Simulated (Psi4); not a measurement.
Run report: GaH$_{2}$Cl, geometry relaxation

GaH$_{2}$Cl, computed with PBE0/def2-TZVP, RKS, dispersion D4 (Psi4 1.11).

The geometry comes from this level: own PBE0/def2-TZVP.

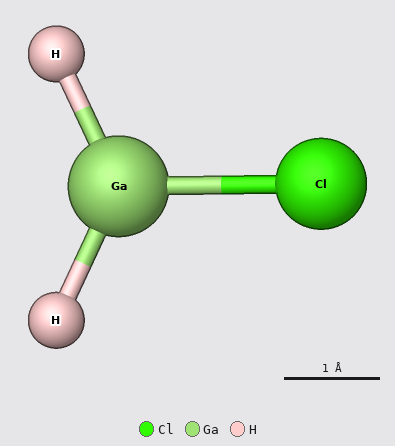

Fig. 1: The input geometry (ball-and-stick view, seen on its broad side). Sticks mark near contacts.

### The input (input.dat)
```
memory 3.3 GB

molecule {
  0 1
  Cl    -1.751840     0.546910    -0.786980
  Ga     0.137640    -0.065530     0.032700
  H      0.486370    -1.569500    -0.162730
  H      0.950660     1.061600     0.732900
  units angstrom
  symmetry c1
}

set globals {
  basis                   def2-TZVP
  scf_type                df
  geom_maxiter            50
  max_force_g_convergence 0.0002
}

E, wfn = opt("pbe0-d4", return_wfn=True)
print_variables()
```

Machine: 2 threads of AMD EPYC (Zen 3), 176 GiB of memory available, shared host.

Launched with:
```bash
psi4 -n 2 input.dat output.dat
```

### The program's output
```
Psi4 1.11 release

gradient() will perform analytic gradient computation.

   => Loading Basis Set <=

    Name: DEF2-TZVP
    Role: ORBITAL
    Keyword: BASIS

   => PBE0-D4(BJ,EEQ)ATM: Empirical Dispersion <=

        a1 =       0.400856
        a2 =       5.029288
       alp =      16.000000
        s6 =       1.000000
        s8 =       1.200655
        s9 =       1.000000
        ga =       3.000000
        gc =       2.000000
        wf =       6.000000

         ---------------------------------------------------------
                                   SCF
                              RKS Reference
                        2 Threads,   3147 MiB Core
         ---------------------------------------------------------

  ==> Geometry <==

    Molecular point group: c1
    Full point group: C1

    Geometry (in Angstrom), charge = 0, multiplicity = 1:

       Center              X                  Y                   Z               Mass
    ------------   -----------------  -----------------  -----------------  -----------------
         CL          -1.276676106975     0.413813617157    -0.553845526806    34.968852682000
         GA           0.612803893025    -0.198626382843     0.265834473194    68.925573500000
         H            0.961533893025    -1.702596382843     0.070404473194     1.007825032230
         H            1.425823893025     0.928503617157     0.966034473194     1.007825032230

  Running in c1 symmetry.

  Rotational constants: A =      4.21307  B =      0.15201  C =      0.14671 [cm^-1]
  Rotational constants: A = 126304.65096  B =   4557.09515  C =   4398.40009 [MHz]
  Nuclear repulsion =  156.781083374023979

  Charge       = 0
  Multiplicity = 1
  Electrons    = 50
  Nalpha       = 25
  Nbeta        = 25

  ==> Algorithm <==

  SCF Algorithm Type is DF.
  DIIS enabled.
  MOM disabled.
  Fractional occupation disabled.
  Guess Type is SAD.
  Energy threshold   = 1.00e-08
  Density threshold  = 1.00e-08
  Integral threshold = 1.00e-12

  ==> Primary Basis <==

  Basis Set: DEF2-TZVP
    Blend: DEF2-TZVP
    Number of shells: 37
    Number of basis functions: 97
    Number of Cartesian functions: 109
    Spherical Harmonics?: true
    Max angular momentum: 3

  ==> DFT Potential <==

   => LibXC <=

    Version 7.1.2

   => Composite Functional: PBE0-D4BJEEQATM <=

    PBE0-d4bjeeqatm Hyb-GGA Exchange-Correlation Functional

    Deriv               =              1
    GGA                 =           TRUE
    Meta                =          FALSE

    Exchange Hybrid     =           TRUE
    MP2 Hybrid          =          FALSE

   => Exchange Functionals <=

    0.7500   Perdew, Burke & Ernzerhof

   => Exact (HF) Exchange <=

    0.2500               HF

   => Correlation Functionals <=

    1.0000   Perdew, Burke & Ernzerhof

   => LibXC Density Thresholds  <==

    XC_HYB_GGA_XC_PBEH:  1.00E-15

   => Molecular Quadrature <=

    Radial Scheme          =       TREUTLER
    Pruning Scheme         =           NONE
    Nuclear Scheme         =       TREUTLER

    Blocking Scheme        =         OCTREE
    BS radius alpha        =              1
    Pruning alpha          =              1
    Radial Points          =             75
    Spherical Points       =            302
    Total Points           =          86672
    Total Blocks           =            708
    Max Points             =            255
    Max Functions          =             96
    Weights Tolerance      =       1.00E-15

   => Loading Basis Set <=

    Name: (DEF2-TZVP AUX)
    Role: JKFIT
    Keyword: DF_BASIS_SCF

  ==> Integral Setup <==

  DFHelper Memory: AOs need 0.034 GiB; user supplied 2.114 GiB.
  SCF_SUBTYPE=INCORE selected. In-core MEM_DF algorithm will be used.
  Using in-core AOs.

  ==> MemDFJK: Density-Fitted J/K Matrices <==

    J tasked:                   Yes
    K tasked:                   Yes
    wK tasked:                   No
    Memory [MiB]:              2164
    Algorithm:                 Core
    Schwarz Cutoff:           1E-12
    Mask sparsity (%):       1.5304
    Fitting Condition:        1E-10

   => Auxiliary Basis Set <=

  Basis Set: (DEF2-TZVP AUX)
    Blend: DEF2-UNIVERSAL-JKFIT
    Number of shells: 110
    Number of basis functions: 430
    Number of Cartesian functions: 566
    Spherical Harmonics?: true
    Max angular momentum: 5

  Cached 100.0% of DFT collocation blocks in 0.191 [GiB].

  Minimum eigenvalue in the overlap matrix is 7.5714975406E-03.
  Reciprocal condition number of the overlap matrix is 1.7356975500E-03.
    Using symmetric orthogonalization.

  ==> Pre-Iterations <==

  SCF Guess: Superposition of Atomic Densities via on-the-fly atomic UHF (no occupation information).

   -------------------------
    Irrep   Nso     Nmo
   -------------------------
     A         97      97
   -------------------------
    Total      97      97
   -------------------------

  ==> Iterations <==

                           Total Energy        Delta E     RMS |[F,P]|

   @DF-RKS iter SAD: -2382.53602214097191   -2.38254e+03   0.00000e+00
   @DF-RKS iter   1: -2383.73747273933350   -1.20145e+00   3.46591e-02 ADIIS/DIIS
   @DF-RKS iter   2: -2335.38321252131664    4.83543e+01   1.10818e-01 ADIIS
   @DF-RKS iter   3: -2383.71244310345855   -4.83292e+01   4.03117e-02 ADIIS/DIIS
   @DF-RKS iter   4: -2385.89756805995148   -2.18512e+00   1.00486e-03 ADIIS/DIIS
   @DF-RKS iter   5: -2385.89856327082543   -9.95211e-04   7.06549e-04 ADIIS/DIIS
   @DF-RKS iter   6: -2385.90149147640432   -2.92821e-03   2.13344e-04 ADIIS/DIIS
   @DF-RKS iter   7: -2385.90165642095781   -1.64945e-04   2.40204e-05 DIIS
   @DF-RKS iter   8: -2385.90165829268062   -1.87172e-06   9.35050e-06 DIIS
   @DF-RKS iter   9: -2385.90165870921373   -4.16533e-07   1.25064e-06 DIIS
   @DF-RKS iter  10: -2385.90165871328236   -4.06862e-09   9.37649e-08 DIIS
   @DF-RKS iter  11: -2385.90165871332420   -4.18368e-11   2.05987e-08 DIIS
   @DF-RKS iter  12: -2385.90165871332738   -3.18323e-12   3.53898e-09 DIIS
  Energy and wave function converged.

  ==> Post-Iterations <==

   Electrons on quadrature grid:
      Ntotal   =   49.9999954389 ; deviation = -4.561e-06

    Orbital Energies [Eh]
    ---------------------

    Doubly Occupied:

       1A   -372.930724     2A   -101.684553     3A    -46.077116
       4A    -40.792234     5A    -40.788434     6A    -40.787310
       7A     -9.511244     8A     -7.242357     9A     -7.239105
      10A     -7.237762    11A     -5.589596    12A     -3.863162
      13A     -3.854002    14A     -3.850377    15A     -0.895315
      16A     -0.886176    17A     -0.883703    18A     -0.882423
      19A     -0.879150    20A     -0.811541    21A     -0.482582
      22A     -0.362695    23A     -0.361460    24A     -0.337914
      25A     -0.310540

    Virtual:

      26A     -0.066888    27A      0.003544    28A      0.037468
      29A      0.115438    30A      0.139612    31A      0.157796
      32A      0.172550    33A      0.189111    34A      0.195982
      35A      0.240276    36A      0.241478    37A      0.282951
      38A      0.285667    39A      0.355507    40A      0.383140
      41A      0.421016    42A      0.425731    43A      0.451139
      44A      0.490678    45A      0.535211    46A      0.545953
      47A      0.547716    48A      0.596511    49A      0.773176
      50A      0.821220    51A      0.860093    52A      0.876463
      53A      0.898371    54A      0.915538    55A      0.953080
      56A      1.016772    57A      1.021380    58A      1.102601
      59A      1.104493    60A      1.115621    61A      1.160373
      62A      1.672555    63A      1.787148    64A      1.814696
      65A      1.819706    66A      1.831638    67A      1.871707
      68A      1.880825    69A      1.931508    70A      2.014464
      71A      2.105114    72A      2.109961    73A      2.127756
      74A      2.137311    75A      2.144159    76A      2.145605
      77A      2.201228    78A      2.221027    79A      2.273268
      80A      2.276368    81A      2.276496    82A      2.326627
      83A      2.389079    84A      2.418854    85A      2.471525
      86A      2.600358    87A      2.661157    88A      2.828581
      89A      2.854407    90A      3.217580    91A      3.513143
      92A      3.972175    93A      5.140859    94A     10.779921
      95A     10.800385    96A     11.084066    97A     24.830196

    Final Occupation by Irrep:
              A
    DOCC [    25 ]
    NA   [    25 ]
    NB   [    25 ]

  @DF-RKS Final Energy: -2385.90165871332738

   => Energetics <=

    Nuclear Repulsion Energy =            156.7810833740239786
    One-Electron Energy =               -3633.3913223228955758
    Two-Electron Energy =                1168.9564573447587463
    DFT Exchange-Correlation Energy =     -78.2459471494729257
    Empirical Dispersion Energy =          -0.0019299597413917
    VV10 Nonlocal Energy =                  0.0000000000000000
    Total Energy =                      -2385.9016587133273788

Computation Completed

Properties will be evaluated at   0.000000,   0.000000,   0.000000 [a0]

Properties computed using the SCF density matrix

 Multipole Moments:

 ------------------------------------------------------------------------------------
     Multipole            Electronic (a.u.)      Nuclear  (a.u.)        Total (a.u.)
 ------------------------------------------------------------------------------------

 L = 1.  Multiply by 2.5417464519 to convert [e a0] to [Debye]
 Dipole X            :          1.2772398           -0.6032296            0.6740102
 Dipole Y            :         -0.4136011            0.1952481           -0.2183530
 Dipole Z            :          0.5529857           -0.2609076            0.2920782
 Magnitude           :                                                    0.7663403

 ------------------------------------------------------------------------------------

	total time  =          5 seconds =       0.08 minutes

         ------------------------------------------------------------
                                   SCF GRAD
         ------------------------------------------------------------

  ==> Geometry <==

    Molecular point group: c1
    Full point group: C1

    Geometry (in Angstrom), charge = 0, multiplicity = 1:

       Center              X                  Y                   Z               Mass
    ------------   -----------------  -----------------  -----------------  -----------------
         CL          -1.276676106975     0.413813617157    -0.553845526806    34.968852682000
         GA           0.612803893025    -0.198626382843     0.265834473194    68.925573500000
         H            0.961533893025    -1.702596382843     0.070404473194     1.007825032230
         H            1.425823893025     0.928503617157     0.966034473194     1.007825032230

  Nuclear repulsion =  156.781083374023979

  ==> Basis Set <==

  Basis Set: DEF2-TZVP
    Blend: DEF2-TZVP
    Number of shells: 37
    Number of basis functions: 97
    Number of Cartesian functions: 109
    Spherical Harmonics?: true
    Max angular momentum: 3

  ==> DFJKGrad: Density-Fitted SCF Gradients <==

    Gradient:                    1
    J tasked:                  Yes
    K tasked:                  Yes
    wK tasked:                  No
    Integrals threads:           2
    Memory [MiB]:             2360
    Schwarz Cutoff:          1E-12
    Fitting Condition:       1E-10

   => Auxiliary Basis Set <=

  Basis Set: (DEF2-TZVP AUX)
    Blend: DEF2-UNIVERSAL-JKFIT
    Number of shells: 110
    Number of basis functions: 430
    Number of Cartesian functions: 566
    Spherical Harmonics?: true
    Max angular momentum: 5

  ==> DFT Potential <==

   => LibXC <=

    Version 7.1.2

   => Composite Functional: PBE0-D4BJEEQATM <=

    PBE0-d4bjeeqatm Hyb-GGA Exchange-Correlation Functional

    Deriv               =              1
    GGA                 =           TRUE
    Meta                =          FALSE

    Exchange Hybrid     =           TRUE
    MP2 Hybrid          =          FALSE

   => Exchange Functionals <=

    0.7500   Perdew, Burke & Ernzerhof

   => Exact (HF) Exchange <=

    0.2500               HF

   => Correlation Functionals <=

    1.0000   Perdew, Burke & Ernzerhof

   => LibXC Density Thresholds  <==

    XC_HYB_GGA_XC_PBEH:  1.00E-15

   => Molecular Quadrature <=

    Radial Scheme          =       TREUTLER
    Pruning Scheme         =           NONE
    Nuclear Scheme         =       TREUTLER

    Blocking Scheme        =         OCTREE
    BS radius alpha        =              1
    Pruning alpha          =              1
    Radial Points          =             75
    Spherical Points       =            302
    Total Points           =          86672
    Total Blocks           =            708
    Max Points             =            255
    Max Functions          =             96
    Weights Tolerance      =       1.00E-15

  -Total Gradient:
     Atom            X                  Y                   Z
    ------   -----------------  -----------------  -----------------
       1        0.000055706440    -0.000020250441     0.000030439017
       2        0.000048602159    -0.000004263835    -0.000005148004
       3       -0.000041893338    -0.000034996169    -0.000019171255
       4       -0.000028116027     0.000048402032     0.000008733496

	total time  =          1 seconds =       0.02 minutes

    			-----------------------------------------

    			 OPTKING 3.0: for geometry optimizations

    			        with contributions from

    			-----------------------------------------

	                            ===> Fragment 1 <==

	 Z (Atomic Numbers)          Masses                          Geom
	      17.000000            34.968853         -2.41256819  0.78199440 -1.04661636
	      31.000000            68.925573          1.15803153 -0.37534946  0.50235435
	       1.000000             1.007825          1.81703572 -3.21744087  0.13304517
	       1.000000             1.007825          2.69441666  1.75461754  1.82554058

	 - Coordinate -           - BOHR/RAD -       - ANG/DEG -
	 R(1,2)           =         4.060534           2.148742
	 R(2,3)           =         2.940775           1.556191
	 R(2,4)           =         2.940758           1.556182
	 B(1,2,3)         =         2.009323         115.125714
	 B(1,2,4)         =         2.009327         115.125977
	 B(3,2,4)         =         2.264535         129.748300
	 O(1,2,3,4)       =         0.000564           0.032300
	 O(3,2,1,4)       =        -0.000479          -0.027430
	 O(4,2,1,3)       =         0.000479           0.027430

	        --- Internal Coordinate Step in ANG or DEG, aJ/ANG or AJ/DEG ---
	-------------------------------------------------------------------------------
	           Coordinate      Previous         Force          Change          New
	           ----------      --------        ------          ------        ------
	               R(1,2)       2.14874        0.00047        0.00014       2.14888
	               R(2,3)       1.55619       -0.00019       -0.00008       1.55611
	               R(2,4)       1.55618       -0.00017       -0.00007       1.55611
	             B(1,2,3)     115.12571        0.00000        0.02002     115.14573
	             B(1,2,4)     115.12598        0.00000        0.01994     115.14592
	             B(3,2,4)     129.74830       -0.00001       -0.04228     129.70602
	           O(1,2,3,4)       0.03230       -0.00000       -0.56576      -0.53346
	           O(3,2,1,4)      -0.02743        0.00000        0.48080       0.45337
	           O(4,2,1,3)       0.02743       -0.00000       -0.48080      -0.45337
	-------------------------------------------------------------------------------

	                                 ==> Convergence Check <==

	Measures of convergence in internal coordinates in au.

	Criteria marked as inactive (o), active & met (*), and active & unmet ( ).

	----------------------------------------------------------------------------------------------~
	   Step    Total Energy     Delta E     Max Force     RMS Force      Max Disp      RMS Disp   ~
	----------------------------------------------------------------------------------------------~
	  Convergence Criteria              o    2.00e-04 *             o             o             o~
	----------------------------------------------------------------------------------------------~
	     1   -2385.90165871   -2.39e+03 o    1.16e-04 *    5.22e-05 o    9.87e-03 o    5.16e-03 o  ~
	----------------------------------------------------------------------------------------------

Next Geometry in Ang
	Fragment 1 (Ang)

	   Cl  -1.2765805382   0.4140963961  -0.5547295813
	   Ga   0.6109708065  -0.1993736108   0.2689722121
	    H   0.9624528487  -1.7020703455   0.0693768018
	    H   1.4266424551   0.9284420288   0.9648084602

    Final optimized geometry and variables:
    Molecular point group: c1
    Full point group: C1

    Geometry (in Angstrom), charge = 0, multiplicity = 1:

    CL          -1.276676106975     0.413813617157    -0.553845526806
    GA           0.612803893025    -0.198626382843     0.265834473194
    H            0.961533893025    -1.702596382843     0.070404473194
    H            1.425823893025     0.928503617157     0.966034473194

  Variable Map:
  ----------------------------------------------------------------------------
  "CURRENT ENERGY"                                  =>   -2385.901658713327
  "CURRENT REFERENCE ENERGY"                        =>   -2385.901658713327
  "DD SOLVATION ENERGY"                             =>       0.000000000000
  "DFT FUNCTIONAL TOTAL ENERGY"                     =>   -2385.899728753586
  "DFT TOTAL ENERGY"                                =>   -2385.901658713327
  "DFT VV10 ENERGY"                                 =>       0.000000000000
  "DFT XC ENERGY"                                   =>     -78.245947149473
  "DISPERSION CORRECTION ENERGY"                    =>      -0.001929959741
  "GRID ELECTRONS ALPHA"                            =>      24.999997719458
  "GRID ELECTRONS BETA"                             =>      24.999997719458
  "GRID ELECTRONS TOTAL"                            =>      49.999995438916
  "NUCLEAR REPULSION ENERGY"                        =>     156.781083374024
  "ONE-ELECTRON ENERGY"                             =>   -3633.391322322896
  "OPTIMIZATION ITERATIONS"                         =>       1.000000000000
  "PBE0-D4(BJ,EEQ)ATM DISPERSION CORRECTION ENERGY" =>      -0.001929959741
  "PCM POLARIZATION ENERGY"                         =>       0.000000000000
  "PE ENERGY"                                       =>       0.000000000000
  "SCF ITERATION ENERGY"                            =>   -2385.901658713327
  "SCF ITERATIONS"                                  =>      12.000000000000
  "SCF TOTAL ENERGY"                                =>   -2385.901658713327
  "TWO-ELECTRON ENERGY"                             =>    1168.956457344759
  "XC GRID RADIAL POINTS"                           =>      75.000000000000
  "XC GRID SPHERICAL POINTS"                        =>     302.000000000000
  "XC GRID TOTAL POINTS"                            =>   86672.000000000000

  Array Variable Map:
  ----------------------------------------------------------------------------
  "-D GRADIENT"                                     =>      -0.000104435173 ... 0.000032929806 4 by 3
  "CURRENT DIPOLE"                                  =>       0.674010195409 ... 0.292078172084 1 by 3
  "CURRENT GRADIENT"                                =>       0.000055706440 ... 0.000008733496 4 by 3
  "DFT TOTAL GRADIENT"                              =>       0.000055706440 ... 0.000008733496 4 by 3
  "DISPERSION CORRECTION GRADIENT"                  =>      -0.000104435173 ... 0.000032929806 4 by 3
  "PBE0-D4(BJ,EEQ)ATM DISPERSION CORRECTION GRADIENT" =>      -0.000104435173 ... 0.000032929806 4 by 3
  "SCF DIPOLE"                                      =>       0.674010195409 ... 0.292078172084 1 by 3
  "SCF TOTAL ENERGIES"                              =>   -2382.536022140972 ... -2385.901658713327 1 by 13
  "SCF TOTAL GRADIENT"                              =>       0.000055706440 ... 0.000008733496 4 by 3

    Psi4 run time: 0:00:06.65
```

### Standard output
```
Optimizer: Optimization complete!
```

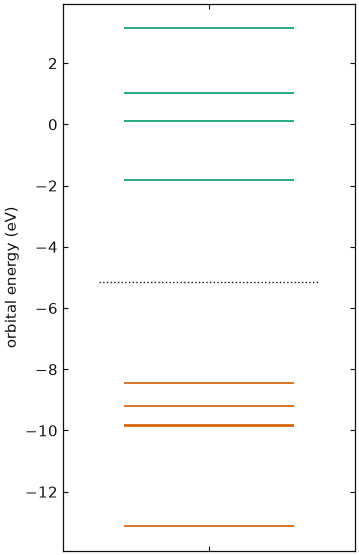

Fig. 2: Orbital energies near the frontier; the dotted line parts filled from empty levels, and levels within 0.02 eV of each other stand side by side. Highest filled −8.45 eV, lowest empty −1.82 eV, 6.63 eV apart.

### Results in brief

| quantity | value |
| --- | --- |
| outcome | converged |
| total energy | −2385.901659 hartree |
| dispersion energy | −0.001930 hartree |
| basis functions | 97 |
| HOMO | −8.45 eV |
| LUMO | −1.82 eV |
| dipole moment | 1.95 D |
| wall time | 8.1 s (CPU time 15 s) |
| peak memory | 0.52 GiB |
